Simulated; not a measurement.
# Electron–phonon scattering in Pd-Pt-Pd stack of (111) layers

Aim: how strongly do electrons couple to phonons in Pd-Pt-Pd stack of (111) layers, and what resistivity does that give?

Program: an electronic-structure code. Level of theory: DFT PBE, scalar-relativistic, plane waves, PAW. Results are calculated unless marked as measured.

## Step 1: The structure

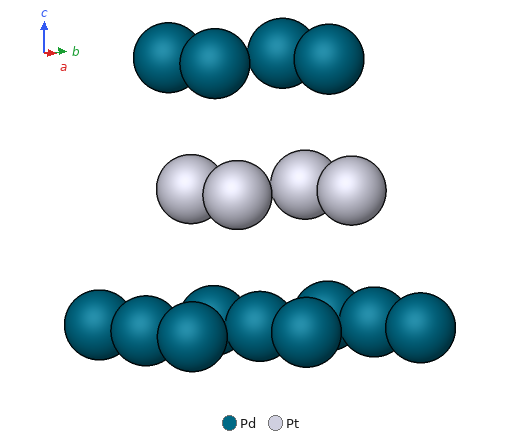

The starting structure, seen from the side, with the c axis up (palladium blue, platinum light grey). 2×2×1 cells are drawn. Some periodic images of atoms are drawn too.

The cell holds 3 atoms: 2 Pd and 1 Pt. Its edges and angles: a = 2.772 Å, b = 2.772 Å, c = 15.526 Å, α = 90.0°, β = 90.0°, γ = 120.0°. Vacuum lies along c.

## Step 2: A first look on a coarse mesh

One cheap point first: pressure, gap and cost.

Contents of input.yaml:

```yaml
crystal:
  lattice:
    - [2.77186, 0.0, 0.0]
    - [-1.38593, 2.4005, 0.0]
    - [0.0, 0.0, 15.52643]
  atoms:
    - { symbol: Pd, position: [0.0, 0.0, 0.35423477] }
    - { symbol: Pt, position: [0.33333333, 0.66666667, 0.5] }
    - { symbol: Pd, position: [0.66666667, 0.33333333, 0.64576523] }
  periodic: [true, true, false]
kpoints:
  mp_grid: { grid: [9, 9, 1] }
hamiltonian:
  xc: pbe
scf:
  occupations: { method: gaussian, width: 0.1 }
output:
  forces: true
  stress: true
  eigenvalues: true
```

Started as:

```console
> dft run input.yaml --threads 4 --pin off --max-ram 16384MiB --backend cpu --events-out ev --progress --plain --runs-dir out
```

Numbers of over 12 decimals in the logs are rounded to 6 here.

The log of the run:

```text
[the first part of the log is left out]
E sigma→0 (E₀):  -26467.626257 eV
Entropy (-TS):   -0.025337 eV (-8.446 meV/atom)
Fermi energy:    -5.202455 eV
--- Per-component energies (eV) ---
  E_band       = -1799.717847
  E_kinetic    = 1663.849018
  E_local      = -244562.905134  (includes V_loc(G=0)·N_el)
  E_nonlocal   = 635.570739
  E_hartree    = 121067.936122
  E_xc         = -597.093510
  E_vxc        = -723.185486  (∫ρ·V_xc dr)
  E_paw        = -16955.444771  (= ΣΔE_a)
  E_vpaw       = -948.906373  (= ΣTr[D̂ρ^β])
  E_aug_tail   = 0.000613  (compensation charges beyond the density's cutoff)
  E_ewald      = 112280.473335
  E_smearing   = -0.025337  (= −TS)
  E_closure    = -0.000000  (closes the sum)
  Σ components = -26467.638926   (vs F -26467.638926, Δ=0.00e0)
--- Forces (eV/Å), atoms counted from 1 ---
  atom   1  Pd    -0.00000000     0.00000000    -0.28630680
  atom   2  Pt     0.00000000     0.00000000     0.00000000
  atom   3  Pd     0.00000000    -0.00000000     0.28630680
  max |Σ_I F_I| component: 6.94e-18 eV/Å
--- 2D stress c σ (N/m, compression-positive) ---
       -2.847511       0.000000       0.000000
        0.000000      -2.847511       0.000000
        0.000000       0.000000       0.000000
  P = ½ c Tr σ = -2.8475 N/m
--- Band table (eV; the first three rows and the last of 12) ---
  k-point 0: bands = ["-103.4619", "-89.0164", "-89.0164", "-57.6326", "-57.5301", "-57.5301", "-54.6709", "-54.6709", "-54.6707", "-54.6707", "-54.6070", "-54.5980", "-13.4681", "-10.7597", "-10.3130", "-8.5048", "-8.5048", "-8.2581", "-7.8005", "-7.8005", "-7.6952", "-7.5642", "-7.5642", "-6.3979", "-6.3979", "-5.9686", "-5.9686", "-5.4061", "-5.2895", "-5.2895", "-3.9934", "-0.1925", "-0.0366"]
  k-point 1: bands = ["-103.4593", "-89.0125", "-89.0125", "-57.6267", "-57.5732", "-57.5406", "-54.7053", "-54.7051", "-54.6794", "-54.6791", "-54.6022", "-54.5944", "-13.0351", "-10.4652", "-9.9845", "-8.7829", "-8.2917", "-8.1967", "-8.1799", "-7.6609", "-7.6318", "-7.6134", "-7.3193", "-6.6676", "-6.5138", "-6.4109", "-5.9636", "-5.7927", "-5.2681", "-4.6182", "-2.8213", "0.1102", "0.3117"]
  k-point 2: bands = ["-103.4527", "-89.0027", "-89.0027", "-57.6815", "-57.6119", "-57.5673", "-54.7922", "-54.7910", "-54.7008", "-54.7004", "-54.5901", "-54.5854", "-11.9713", "-9.9989", "-9.5957", "-9.1344", "-8.8150", "-8.0953", "-7.7219", "-7.5336", "-7.4241", "-7.2718", "-7.1896", "-6.7903", "-6.6553", "-6.4419", "-5.9805", "-5.5166", "-5.2364", "-3.4878", "-1.0093", "0.9996", "1.3489"]
  k-point 11: bands = ["-103.4368", "-88.9790", "-88.9790", "-57.7851", "-57.7851", "-57.5762", "-54.8761", "-54.8749", "-54.8749", "-54.8730", "-54.5624", "-54.5624", "-9.6589", "-9.6589", "-9.5663", "-9.1996", "-9.1996", "-7.9373", "-7.5600", "-7.5600", "-7.5286", "-7.5099", "-6.6020", "-6.6020", "-5.6371", "-5.6371", "-5.3249", "-0.1106", "1.2561", "1.2561", "1.9009", "3.1533", "3.1533"]
```

The job ended after 1.9 s (4 threads of Arm Neoverse V2, shared host; peak memory 0.55 GiB; 6.1 s of CPU time).

This step gave:

* metallic on mesh: yes
* gap on the k-mesh: 0 eV

## Step 3: Relaxing cell and atoms

Lattice constant and positions set the bands and the force constants, so the cell is relaxed first.

input.yaml, as its differences from that of step 2:

```diff
@@ -11,3 +11,3 @@
 kpoints:
-  mp_grid: { grid: [9, 9, 1] }
+  mp_grid: { grid: [12, 12, 1] }
 hamiltonian:
@@ -20 +20,10 @@
   eigenvalues: true
+  write_density: true
+  write_potential: true
+  elf: true
+  volumetric_format: npy
+relax:
+  adjacent_minimum: "off"
+  f_tol: 0.005
+  max_steps: 80
+  cell: { stress_2d_tol: 0.02 }
```

The log of the run:

```text
Warning: crystal.periodic: the lattice vector that does not repeat stood 0.000° off the slab's normal, 15.526 Å along it as the deck builds it. The run solves the slab on a vector along the normal, 32.853 Å long, with every atom where it was (on the deck's vector they left 11.00 Å outside them, and the widest stretch free of ions among them is 2.26 Å). A fractional position that the run reports is one of the run's ce [...]
crystal.periodic: the lattice vector that does not repeat stood 0.000° off the slab's normal, 15.526 Å along it as the deck builds it. The run solves the slab on a vector along the normal, 32.853 Å long, with every atom where it was (on the deck's vector they left 11.00 Å outside them, and the widest stretch free of ions among them is 2.26 Å). A fractional position that the run reports is one of the run's cell, which [...]
[...]
Crystal: 3 atoms, lattice volume = 218.598 Å³
Basis set: ecut = 420 eV, 4321 PW (Γ), exchange–correlation on 40×40×450 points (8 copies of the dense FFT grid, shifted against one another)
Bands: 33, of which v1, the nominal top of the filled ones, is band 27 counted from 1 (26 counted from 0)
Symmetry: 12 space group operations
[...]
k-points: 19 of 144
[...]
SCF iter   1: F=—  HF=-26467.634296 eV  |F-HF|=—  |Δ(HF+E_count)|=         —  Δρ=6.41e-3  dr2=2.78e-1  ethr=1.77e-3  ⟨swp⟩=15.1  Hψ=4997  notcnv=0
[...]
SCF iter  11: F=-26467.611674 eV  HF=-26467.611674 eV  |F-HF|=1.55e-9  |Δ(HF+E_count)|=   6.28e-9  Δρ=3.13e-7  dr2=1.12e-10  ethr=3.84e-12  ⟨swp⟩=12.1  Hψ=5287  notcnv=0
SCF 1 converged in 11 iterations: F = -26467.611674 eV  dr2 = 1.12e-10
[...]
relax step   1: F+E_penalty+E_count = -26467.61167411 eV  Δ(F+E_penalty+E_count) = +0.000e0 eV  max|allowed force component| = 2.719e-1 eV/Å  Δτ_max = 0.0000 Å  P = -2.628 N/m  Ω = 218.598 Å³  fix = [c, alpha, beta]  reactions: c -0.000 N/m  (11 SCF iters, dr2 threshold 1.00e-7 eV, accepted)
Crystal: 3 atoms, lattice volume = 212.049 Å³
Basis set: ecut = 420 eV, 4171 PW (Γ), exchange–correlation on 40×40×450 points (8 copies of the dense FFT grid, shifted against one another)
[...]
iter 1 solved again at ethr=2.93e-4 eV; its pass at ethr=3.10e-3 eV (dr2=1.58e-1 eV) is discarded
[...]
SCF iter  10: F=-26467.656544 eV  HF=-26467.656544 eV  |F-HF|=8.48e-10  |Δ(HF+E_count)|=   1.45e-8  Δρ=4.65e-7  dr2=4.44e-10  ethr=2.48e-11  ⟨swp⟩=13.1  Hψ=5528  notcnv=0
SCF 2 converged in 10 iterations: F = -26467.656544 eV  dr2 = 4.44e-10
relax step   2: F+E_penalty+E_count = -26467.65654386 eV  Δ(F+E_penalty+E_count) = -4.487e-2 eV  max|allowed force component| = 6.361e-2 eV/Å  Δτ_max = 0.0988 Å  P = -0.952 N/m  Ω = 212.049 Å³  energy of the carried Pulay correction = +6.402e-4 eV  fix = [c, alpha, beta]  reactions: c -0.000 N/m  (10 SCF iters, dr2 threshold 3.00e-7 eV, accepted)
Crystal: 3 atoms, lattice volume = 210.076 Å³
Basis set: ecut = 420 eV, 4135 PW (Γ), exchange–correlation on 40×40×450 points (8 copies of the dense FFT grid, shifted against one another)
[...]
SCF iter   9: F=-26467.656815 eV  HF=-26467.656815 eV  |F-HF|=7.53e-10  |Δ(HF+E_count)|=  4.62e-10  Δρ=7.44e-7  dr2=8.34e-10  ethr=1.08e-11  ⟨swp⟩=12.4  Hψ=5501  notcnv=0
SCF 3 converged in 9 iterations: F = -26467.656815 eV  dr2 = 8.34e-10
relax step   3: F+E_penalty+E_count = -26467.65681512 eV  Δ(F+E_penalty+E_count) = -2.713e-4 eV  max|allowed force component| = 4.479e-2 eV/Å  Δτ_max = 0.0108 Å  P = +1.053 N/m  Ω = 210.076 Å³  energy of the carried Pulay correction = +8.368e-4 eV  fix = [c, alpha, beta]  reactions: c +0.000 N/m  (9 SCF iters, dr2 threshold 3.00e-7 eV, accepted)
[...]
relax step   4: F+E_penalty+E_count = -26467.65792613 eV  Δ(F+E_penalty+E_count) = -1.111e-3 eV  max|allowed force component| = 6.083e-4 eV/Å  Δτ_max = 0.0025 Å  P = -0.021 N/m  Ω = 211.221 Å³  energy of the carried Pulay correction = +7.225e-4 eV  fix = [c, alpha, beta]  reactions: c -0.000 N/m  (6 SCF iters, dr2 threshold 3.00e-7 eV, accepted)
[...]
relax step   5: F+E_penalty+E_count = -26467.65793064 eV  Δ(F+E_penalty+E_count) = -4.509e-6 eV  max|allowed force component| = 4.258e-4 eV/Å  Δτ_max = 0.0003 Å  P = -0.000 N/m  Ω = 211.185 Å³  energy of the carried Pulay correction = +7.261e-4 eV  fix = [c, alpha, beta]  reactions: c -0.000 N/m  (9 SCF iters, dr2 threshold 5.46e-10 eV, accepted)
[...]
SCF iter   1: F=—  HF=-26467.657091 eV  |F-HF|=—  |Δ(HF+E_count)|=         —  Δρ=5.06e-5  dr2=8.96e-7  ethr=2.42e-6  ⟨swp⟩=5.0  Hψ=7380  notcnv=0
eigensolver tolerance schedule: the retry pair's looser diagonalisation over-reported the residual by 1460.21 of it (diagonalisation noise at an unbounded share of the residual, at the tolerance the schedule requests for it); recorded, not acted on — ethr = c·dr2/N_el stays at c = 1.0e-1
SCF iter   2: F=—  HF=-26467.657068 eV  |F-HF|=—  |Δ(HF+E_count)|=   2.23e-5  Δρ=1.78e-5  dr2=5.30e-7  ethr=1.66e-9  ⟨swp⟩=5.4  Hψ=2276  notcnv=0
[...]
SCF iter  11: F=-26467.657068 eV  HF=-26467.657068 eV  |F-HF|=3.64e-12  |Δ(HF+E_count)|=  7.64e-11  Δρ=2.13e-8  dr2=1.66e-12  ethr=1.00e-12  ⟨swp⟩=13.8  Hψ=4569  notcnv=0
SCF 6 converged in 11 iterations: F = -26467.657068 eV  dr2 = 1.66e-12
relax step   6: F+E_penalty+E_count = -26467.65706824 eV  Δ(F+E_penalty+E_count) = +8.624e-4 eV  max|allowed force component| = 3.980e-4 eV/Å  Δτ_max = 0.0000 Å  P = +0.020 N/m  Ω = 211.185 Å³  fix = [c, alpha, beta]  reactions: c +0.000 N/m  stress off target by 1.96e-2 N/m on what of the cell is left free  SCF on the basis re-selected at this cell (its energy is not comparable with the rows above)  (11 SCF iters)
basis re-selected at this cell: Δ(F+E_penalty+E_count) = +8.624e-4 eV, ΔP = +0.020 N/m vs the last step (what re-selecting the basis moved, of the pressure what is left beyond the Pulay correction that the steps carried, after the strain that the cell walked since its last selection, with what the two solves' SCF thresholds leave and, on support functions, any second-order correction that the steps lacked; it is no m [...]
SCF converged after 11 iterations
Free energy (F): -26467.657068 eV
[...]
Internal energy: -26467.632511 eV  (E = F + TS)
E sigma→0 (E₀):  -26467.644789 eV
Entropy (-TS):   -0.024558 eV (-8.186 meV/atom)
Fermi energy:    -5.286716 eV
[...]
--- Forces (eV/Å), atoms counted from 1 ---
  atom   1  Pd     0.00000000     0.00000000     0.00039803
  atom   2  Pt     0.00000000     0.00000000     0.00000000
  atom   3  Pd    -0.00000000    -0.00000000    -0.00039803
  max |Σ_I F_I| component: 4.63e-18 eV/Å
--- 2D stress c σ (N/m, compression-positive) ---
        0.019586       0.000000      -0.000000
        0.000000       0.019586      -0.000000
       -0.000000      -0.000000       0.000000
  P = ½ c Tr σ = 0.0196 N/m
--- Band table (eV; the first three rows and the last of 19) ---
  k-point 0: bands = [... 23 lower, -6.3285, -6.3285, -5.9005, -5.9005, -5.5552, -5.3689, -5.3689, -4.2487, ... 2 higher]
  k-point 1: bands = [... 23 lower, -6.5056, -6.4146, -6.3077, -5.9118, -5.8228, -5.3623, -4.9772, -3.4318, ... 2 higher]
  k-point 2: bands = [... 23 lower, -6.9821, -6.7862, -6.5545, -5.9624, -5.8475, -5.3558, -4.2106, -2.1011, ... 2 higher]
  k-point 18: bands = [... 23 lower, -6.8493, -5.7498, -5.7498, -5.4552, 0.1708, 1.5603, 1.5603, 2.1213, ... 2 higher]
--- Relaxed structure (5 steps of the walk, 5 accepted, 1 SCFs on fresh bases) ---
  F+E_penalty+E_count = -26467.65706824 eV   max|allowed force component| = 3.980e-4 eV/Å   (the final SCF, on the basis selected at the relaxed cell)
  cell:  # Å, volume = 211.1845 Å³
    - [2.724452, 0.0, 0]
    - [-1.362226, 2.359445, 0]
    - [0, 0, 32.852855]
  atoms:
    - { symbol: Pd, position: [-2.4254479848861965e-18, 0, 0.164648] }
    - { symbol: Pt, position: [0.333333, 0.666667, 0.236303] }
    - { symbol: Pd, position: [0.666667, 0.333333, 0.307957] }
```

Run time: 19 s. Hardware: 4 threads; peak memory 0.59 GiB; 71 s of CPU time.

Step by step:

| step | energy less that of the first step (eV) | largest force component (eV/Å) | volume (Å³) |
| --- | --- | --- | --- |
| 1 | 0.0000 | 0.2719 | 218.60 |
| 2 | -0.0449 | 0.0636 | 212.05 |
| 3 | -0.0451 | 0.0448 | 210.08 |
| 4 | -0.0463 | 0.0006 | 211.22 |
| 5 | -0.0463 | 0.0004 | 211.18 |
| 6* | -0.0454 | 0.0004 | 211.18 |

Relaxation steps marked * repeat the geometry before them on a plane-wave basis chosen anew for their cell, so energy and pressure can jump there.

The run keeps the 12 symmetry operations that it works with, so distortions that break them were not tested.

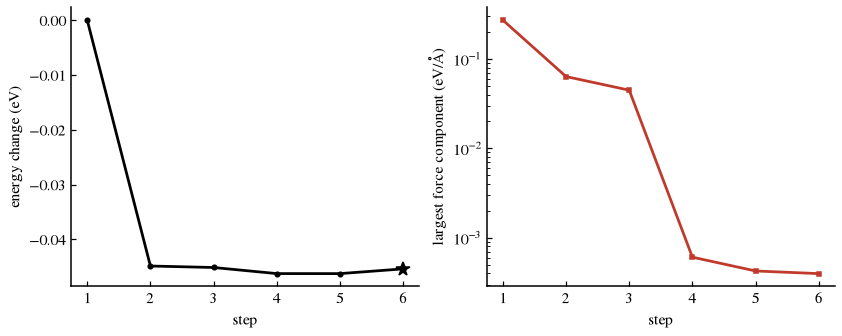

Energy and largest force along the relaxation. Stars mark steps on a basis chosen anew.

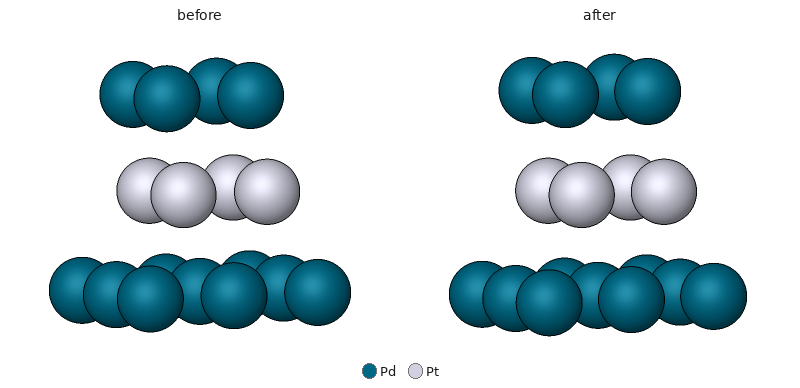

The structure before and after the relaxation, drawn at the same scale.

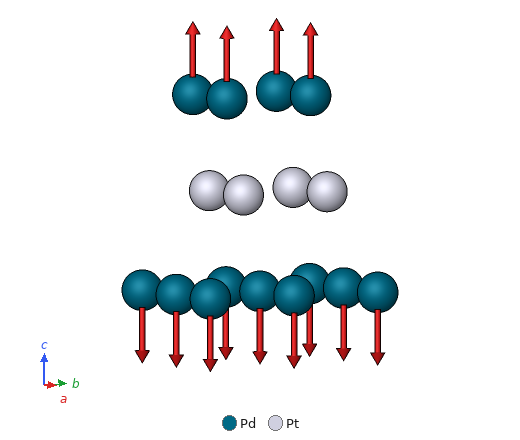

Displacements in the relaxation, exaggerated, measured against the changing cell; the longest in the cell stands for 0.09 Å. 2×2×1 cells are drawn. Some periodic images of atoms are drawn too.

| cell as run | before | after | change |
| --- | --- | --- | --- |
| a (Å) | 2.772 | 2.724 | -1.7 % |
| b (Å) | 2.772 | 2.724 | -1.7 % |

The atoms that moved most (Å, along periodic axes as changes of fractional coordinates times the final cell, across vacuum about the mean position):

| atom | dx | dy | dz | length |
| --- | --- | --- | --- | --- |
| Pd3 | 0.000 | 0.000 | 0.091 | 0.091 |
| Pd1 | 0.000 | 0.000 | -0.091 | 0.091 |

The relaxed structure:

```xyz
3
Lattice="2.7245 0.0000 0.0000 -1.3622 2.3594 0.0000 0.0000 0.0000 32.8529" Properties=species:S:1:pos:R:3
Pd    0.0000    0.0000    5.4092
Pt    0.0000    1.5730    7.7632
Pd    1.3622    0.7865   10.1173
```

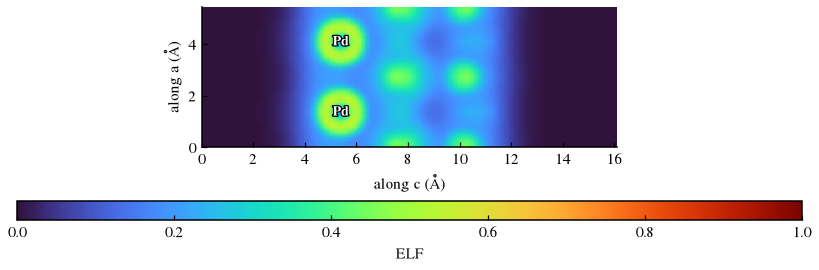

ELF in the ca plane at fractional y = 0.000, with atoms of Pd within 0.2 Å of it. It is the smooth field of the valence electrons, not physical close to the nuclei. The map starts off the cell's origin, so that atoms lie inside it. The far vacuum is left out of the map.

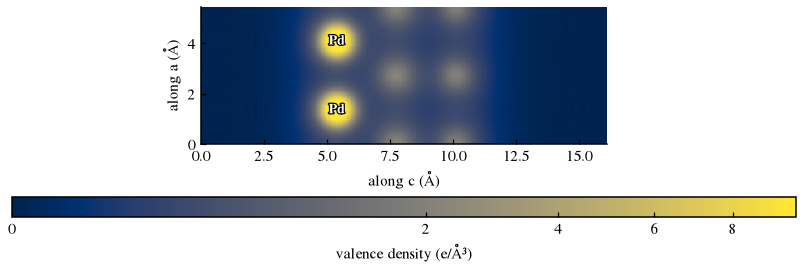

Valence density in the ca plane at fractional y = 0.000, with atoms of Pd within 0.2 Å of it. It is the smooth field of the valence electrons, not physical close to the nuclei. The map starts off the cell's origin, so that atoms lie inside it. The colour scale is stretched toward low values. The far vacuum is left out of the map.

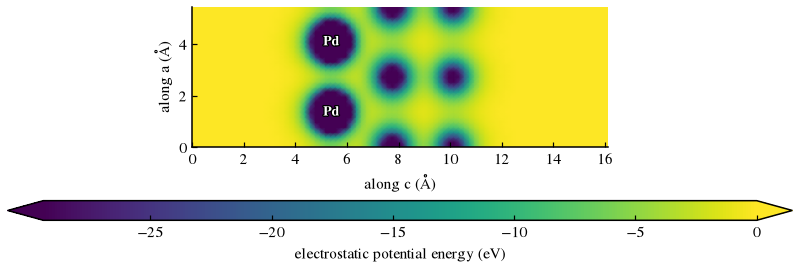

Electrostatic potential energy in the ca plane at fractional y = 0.000, with atoms of Pd within 0.2 Å of it. With pseudopotentials it is smooth inside the atoms' cores, unlike the true potential. The map starts off the cell's origin, so that atoms lie inside it. The far vacuum is left out of the map.

The relaxation ends with a largest force component of 4.0e-4 eV/Å.

[end of part 1 of 3]

[Logs are printed without paths, hosts, clocks, repeated set-up lines and the standing remarks that a program may print on its own settings, such as how far it seeks lower states.]

[Hosts, paths, dates, database ids (printed as entryN), source tags and the programs' standing remarks are cut or masked in the printed files.]
